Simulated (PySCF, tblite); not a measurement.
**C₄H₁₁BrSi: geometry, infrared bands and NMR shifts**

Wanted: the infrared bands and NMR shifts of C₄H₁₁BrSi (`CCC[Si@H](C)Br`), by calculation.

The runs use tblite 0.8.0 and PySCF 2.14.0, with density-fitted response routines of our own; the level of theory stands in each step. All values are computed, except where a source is named. Atoms count from 0, in the outputs and in this text.

**1. Starting geometry**

17 atoms, charge 0, multiplicity 1; geometry from: force field or distance geometry start.

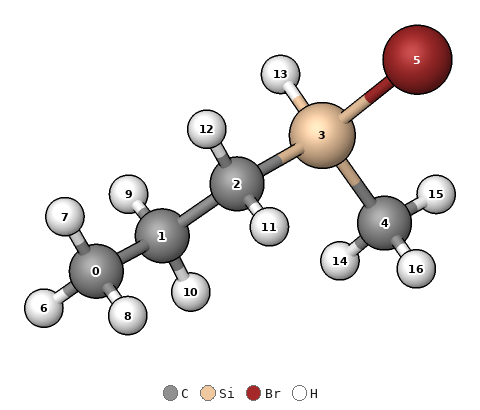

As it starts; carbon grey, silicon light orange, bromine red, hydrogen white, atoms numbered.

**2. Geometry optimisation with GFN2-xTB**

The job: settings as JSON, then the geometry in Å.

```
{"job": {"kind": "relax", "xc": "GFN2-xTB", "basis": "xTB"}, "charge": 0, "multiplicity": 1}
C     -2.491800    -0.505100    -0.584700
C     -1.021100    -0.225100    -0.787100
C     -0.414200     0.511600     0.426200
Si     1.403300     0.931100     0.282600
C      2.447100    -0.601300     0.195600
Br     1.985900     2.060100     2.103300
H     -2.903200    -1.031600    -1.454400
H     -3.053000     0.436800    -0.464600
H     -2.668500    -1.121700     0.305400
H     -0.882300     0.355500    -1.689800
H     -0.499500    -1.185700    -0.929300
H     -0.582400    -0.086000     1.330600
H     -0.978200     1.454500     0.577500
H      1.641700     1.783400    -0.898900
H      2.205500    -1.171900    -0.705800
H      3.509900    -0.347700     0.156900
H      2.293700    -1.245000     1.059100
```

On the command line:

```console
$ OMP_NUM_THREADS=1 python probes_run.py task.json out
```

One launch serves the whole session: the jobs run in the order shown.

Output:

```text
step      E/eV     max force
  0    -544.97119    0.906
  1    -545.00815    0.334
  2    -545.01372    0.209
  3    -545.01972    0.234
  4    -545.02559    0.213
  5    -545.03085    0.208
  6    -545.03437    0.160
  7    -545.03632    0.116
  8    -545.03709    0.098
  9    -545.03757    0.059
 10    -545.03804    0.077
 11    -545.03845    0.068
 12    -545.03871    0.042
 13    -545.03883    0.026
 14    -545.03893    0.032
 15    -545.03902    0.040
 16    -545.03909    0.030
 17    -545.03914    0.018
 18    -545.03918    0.016
 19    -545.03922    0.023
 20    -545.03926    0.024
 21    -545.03929    0.014
 22    -545.03932    0.013
 23    -545.03935    0.017
 24    -545.03938    0.020
 25    -545.03941    0.016
 26    -545.03942    0.011
 27    -545.03944    0.012
 28    -545.03945    0.013
 29    -545.03947    0.010
```

Along the way:

```csv
step,energy from step 0 (eV),largest force (eV/Å)
0,0.0000,0.9058
1,-0.0370,0.3345
2,-0.0425,0.2087
3,-0.0485,0.2341
4,-0.0544,0.2125
5,-0.0597,0.2085
6,-0.0632,0.1599
7,-0.0651,0.1163
8,-0.0659,0.0976
9,-0.0664,0.0590
10,-0.0669,0.0769
11,-0.0673,0.0679
12,-0.0675,0.0424
13,-0.0676,0.0265
14,-0.0677,0.0320
15,-0.0678,0.0400
16,-0.0679,0.0295
17,-0.0679,0.0176
18,-0.0680,0.0158
19,-0.0680,0.0227
20,-0.0681,0.0244
21,-0.0681,0.0144
22,-0.0681,0.0130
23,-0.0682,0.0173
24,-0.0682,0.0205
25,-0.0682,0.0162
26,-0.0682,0.0112
27,-0.0683,0.0115
28,-0.0683,0.0134
29,-0.0683,0.0096
```

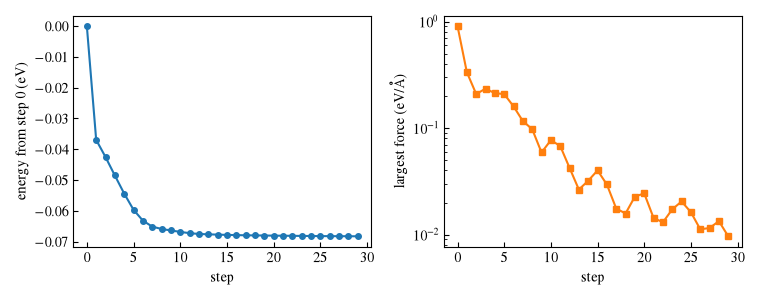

Energy and force, step by step.

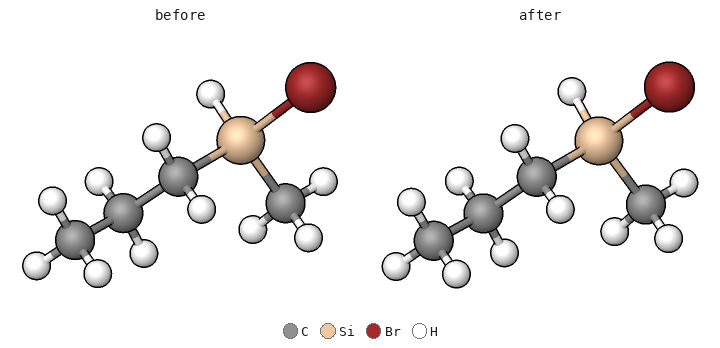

Before and after, at one scale.

Distances of close pairs at the start and the end, largest changes first:

```csv
bond,before (Å),after (Å),change (Å)
Si3–C4,1.856,1.893,+0.036
C2–Si3,1.871,1.896,+0.025
Si3–Br5,2.220,2.240,+0.020
C1–C2,1.544,1.526,-0.017
C2–H12,1.109,1.093,-0.016
Si3–H13,1.476,1.461,-0.016
C0–H7,1.103,1.088,-0.015
C0–C1,1.511,1.524,+0.013
```

The end geometry stands in the next job.

**3. Infrared spectrum with GFN2-xTB**

The job: settings as JSON, then the geometry in Å.

```
{"job": {"kind": "ir", "xc": "GFN2-xTB", "basis": "xTB"}, "charge": 0, "multiplicity": 1}
C     -2.511986    -0.508595    -0.591171
C     -1.025422    -0.221053    -0.765059
C     -0.449102     0.525707     0.434937
Si     1.393856     0.925940     0.242797
C      2.474227    -0.626747     0.180678
Br     1.993440     2.073946     2.070156
H     -2.903880    -1.037673    -1.457095
H     -3.068440     0.419132    -0.473881
H     -2.681010    -1.121834     0.291715
H     -0.877301     0.373382    -1.670115
H     -0.491568    -1.164769    -0.901553
H     -0.608567    -0.072803     1.336424
H     -1.012823     1.450721     0.580498
H      1.662440     1.844179    -0.860900
H      2.258085    -1.218923    -0.703668
H      3.530338    -0.371269     0.157049
H      2.310716    -1.257310     1.052067
```

Output:

```text
mode    cm-1     km/mol
  1      45.4      1.73
  2      76.4      2.02
  3      86.1      4.36
  4     112.1      0.56
  5     145.0      4.46
  6     204.5     13.86
  7     215.6      2.06
  8     234.9      0.02
  9     331.2     10.22
 10     422.5     21.58
 11     611.9     79.23
 12     657.3    184.18
 13     710.6     23.96
 14     738.6     56.98
 15     794.2     63.44
 16     825.0    173.43
 17     836.8    149.63
 18     845.0     12.66
 19     955.7      7.89
 20    1015.4     21.73
 21    1080.1     14.17
 22    1117.3     26.48
 23    1227.4      0.37
 24    1254.6     13.51
 25    1287.6      0.20
 26    1358.6     12.44
 27    1377.2     22.83
 28    1418.4      2.07
 29    1472.0      0.94
 30    1476.3      0.25
 31    1479.2      1.62
 32    1500.1      1.24
 33    1503.0      3.65
 34    1505.7      0.81
 35    2281.1    251.93
 36    2944.3      8.17
 37    2960.6     63.11
 38    2966.6     37.74
 39    2975.7     31.05
 40    3021.0     19.03
 41    3028.2     49.92
 42    3030.3     50.29
 43    3035.2     25.98
 44    3035.5     30.96
 45    3041.2      9.21
```

The strongest bands and the atoms that carry them (share of the mass-weighted mode):

```csv
cm⁻¹,km/mol,atoms
612,79.2,H13 79 %
657,184.2,H13 88 %
739,57.0,"C2 24 %, H11 21 %"
794,63.4,"Si3 24 %, C4 21 %, C2 15 %, H16 14 %"
825,173.4,"H14 43 %, H16 20 %, C4 17 %, H15 10 %"
837,149.6,"H15 32 %, Si3 17 %, H16 16 %, C4 14 %"
2281,251.9,H13 97 %
2961,63.1,"H10 37 %, H9 35 %, H11 18 %"
```

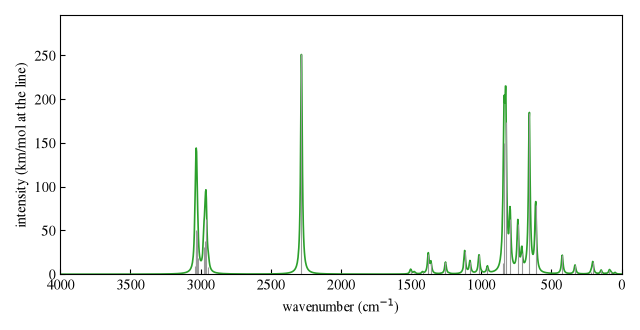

The infrared spectrum from these modes, unscaled. Lines are broadened to a width of 14 cm⁻¹ (Lorentzian).

**4. Nuclear shieldings: PBE0/pcSseg-1**

Settings changed since step 3:

```diff
@@ -1,2 +1,2 @@
-{"job": {"kind": "ir", "xc": "GFN2-xTB", "basis": "xTB"}, "charge": 0, "multiplicity": 1}
+{"job": {"kind": "nmr", "xc": "PBE0", "basis": "pcSseg-1"}, "charge": 0, "multiplicity": 1}
 C     -2.511986    -0.508595    -0.591171
```

Method: GIAO PBE0/pcSseg-1 NMR shielding, non-relativistic, gas phase.

Output:

```text
coarse grid: 61656 points
cycle   1  E = -3021.7791546620  dE = -9.296e-01  |g| = 8.057e-01  |ddm| = 3.591e+00
cycle   2  E = -3021.7709798332  dE =  8.175e-03  |g| = 5.876e-01  |ddm| = 8.198e-01
cycle   3  E = -3021.8366065966  dE = -6.563e-02  |g| = 1.523e-01  |ddm| = 5.631e-01
cycle   4  E = -3021.8425283148  dE = -5.922e-03  |g| = 2.190e-02  |ddm| = 1.528e-01
cycle   5  E = -3021.8426137921  dE = -8.548e-05  |g| = 7.104e-03  |ddm| = 2.626e-02
cycle   6  E = -3021.8426267842  dE = -1.299e-05  |g| = 1.023e-03  |ddm| = 7.475e-03
cycle   7  E = -3021.8426269577  dE = -1.736e-07  |g| = 3.717e-04  |ddm| = 1.187e-03
final grid: 128928 points
cycle   8  E = -3021.8426921519  dE = -6.237e-08  |g| = 4.344e-04  |ddm| = 2.068e-03
cycle   9  E = -3021.8426921361  dE =  1.578e-08  |g| = 5.121e-04  |ddm| = 7.957e-04
cycle  10  E = -3021.8426921904  dE = -5.428e-08  |g| = 3.228e-05  |ddm| = 4.235e-04
cycle  11  E = -3021.8426921907  dE = -2.537e-10  |g| = 5.623e-06  |ddm| = 3.792e-05
converged SCF energy = -3021.8426921907

GIAO shielding tensors (ppm)
atom      isotropic    diamagn.    paramagn.     s11        s22        s33       span
  0 C      166.072     245.497     -79.425    151.820    158.397    188.001     36.181
  1 C      165.896     249.262     -83.366    159.555    165.200    172.933     13.378
  2 C      159.547     255.247     -95.699    139.313    153.235    186.093     46.780
  3 Si     335.124     878.293    -543.169    288.427    350.934    366.010     77.583
  4 C      185.116     254.063     -68.948    178.346    183.170    193.831     15.485
  5 Br    2688.909    3125.142    -436.233   2551.041   2657.183   2858.504    307.463
  6 H       30.322      28.081       2.240     25.407     27.406     38.152     12.745
  7 H       30.703      29.099       1.604     26.573     28.961     36.576     10.003
  8 H       30.712      29.626       1.086     26.617     29.100     36.419      9.803
  9 H       30.434      32.371      -1.938     24.854     30.753     35.694     10.841
 10 H       30.486      33.648      -3.163     24.263     31.853     35.342     11.079
 11 H       30.709      33.786      -3.076     26.390     31.817     33.920      7.530
 12 H       30.579      32.734      -2.155     25.307     31.957     34.473      9.166
 13 H       26.353      28.788      -2.435     22.238     25.113     31.709      9.471
 14 H       31.330      31.924      -0.594     25.943     29.255     38.793     12.851
 15 H       31.023      27.842       3.181     26.107     28.901     38.060     11.953
 16 H       31.227      31.141       0.086     27.625     28.980     37.075      9.450
```

It took 29 s on 1 thread of Arm Neoverse V2, shared host; peak memory 0.98 GiB.

The references, computed at this level on geometries of the same kind, shield at (ppm): 1H TMS 31.72, 13C TMS 186.9, 29Si TMS 349.2, 79Br HBr 2622. Their shielding less the atom's gives the shift. The references are single molecules in the gas phase. Atoms listed in one row are averaged.

```csv
atoms,environment,σ (ppm),δ (ppm),δ scaled to CDCl3
C2,sp3 CH2 bonded to Si,159.5,27.4,24.8
C1,sp3 CH2,165.9,21.0,18.6
C0,methyl carbon,166.1,20.9,18.4
C4,methyl carbon bonded to Si,185.1,1.8,-0.1
H13,"hydrogen on a silicon bonded to 2 C, Br",26.35,5.36,–
H9,hydrogen on an sp3 CH2,30.43,1.28,1.32
H10,hydrogen on an sp3 CH2,30.49,1.23,1.27
H12,hydrogen on an sp3 CH2 bonded to Si,30.58,1.14,1.18
"H6, H7, H8",hydrogen on a methyl carbon,30.58,1.14,1.18
H11,hydrogen on an sp3 CH2 bonded to Si,30.71,1.01,1.06
"H14, H15, H16",hydrogen on a methyl carbon bonded to Si,31.19,0.52,0.60
Si3,"silicon bonded to 2 C, Br, H",335.1,14.0,–
Br5,bromine bonded to Si,2689,-67,–
```

The scaled column applies a straight-line fit of computed shieldings to shifts measured in CDCl3, with any fitted terms for Cl, Br or S neighbours (root-mean-square error 0.16 ppm for H, 1.9 ppm for C).

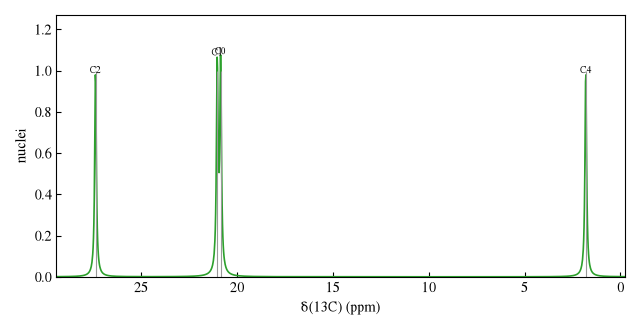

13C lines at the computed shifts, without couplings. Lines are broadened to a width of 0.10 ppm (Lorentzian).

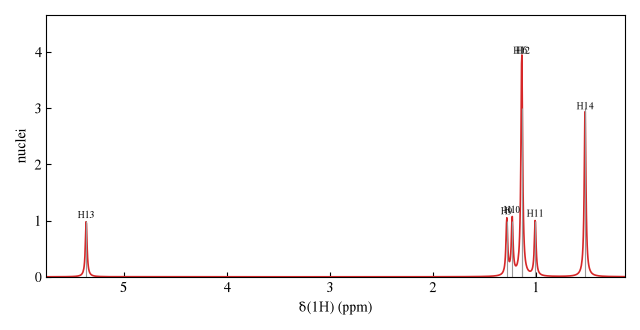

1H lines at the computed shifts, without couplings. Lines are broadened to a width of 0.02 ppm (Lorentzian).

Charges from the same density, by scheme (e):

```csv
atoms,Mulliken,IAO,Hirshfeld,ESP fit
C0,-0.25,-0.41,-0.11,-0.52
C1,-0.31,-0.24,-0.06,0.44
C2,-0.54,-0.54,-0.16,-0.27
Si3,0.87,0.88,0.37,0.32
C4,-0.63,-0.72,-0.21,-0.50
Br5,-0.41,-0.30,-0.15,-0.21
```

Mulliken charges:

C0 -0.25; C1 -0.31; C2 -0.54; Si3 0.87; C4 -0.63; Br5 -0.41; H6 0.12; H7 0.11; H8 0.11; H9 0.13; H10 0.12; H11 0.15; H12 0.15; H13 -0.06; H14 0.14; H15 0.15; H16 0.15

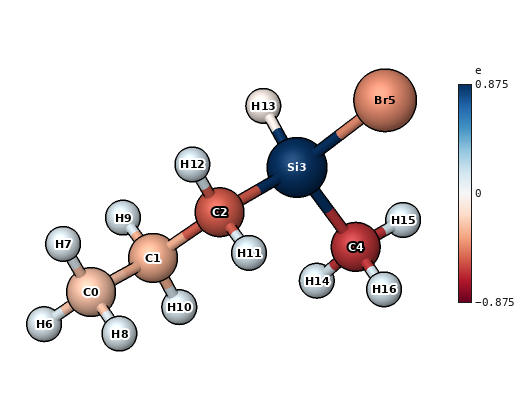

Mulliken charges, as colours on the atoms.

Mayer bond orders: C0–C1 1.06, C1–C2 1.02, C2–Si3 0.92, Si3–C4 0.97, Si3–Br5 0.89.

**5. Results**

```
                                                              quantity                                         value
                             strongest single infrared mode (GFN2-xTB)                         2281 cm⁻¹, 252 km/mol
                                          zero-point energy (GFN2-xTB)                                 87.5 kcal/mol
                                13C shifts against TMS (PBE0/pcSseg-1)                     27.4, 21.0, 20.9, 1.8 ppm
1H shifts against TMS (PBE0/pcSseg-1, means over atoms taken as alike)  5.36, 1.28, 1.23, 1.14, 1.14, 1.01, 0.52 ppm
                               29Si shifts against TMS (PBE0/pcSseg-1)                                      14.0 ppm
                               79Br shifts against HBr (PBE0/pcSseg-1)                                       -67 ppm
```

What this shows: Relaxing lowered the energy by 0.068 eV in 29 steps; the close pair that moved most is Si3–C4, from 1.856 to 1.893 Å. No mode is imaginary among the 45: a minimum at this level. The strongest single mode, at 2281 cm⁻¹, moves mainly H13. GFN2-xTB is a fitted tight-binding method: band positions and strengths are rough. Its intensities can rank the bands wrongly. At PBE0/pcSseg-1: The largest span, 307 ppm, is at Br5, where the paramagnetic term is -436 ppm. Spin-orbit coupling is left out, which matters for shieldings and couplings at and beside the heavy atoms.
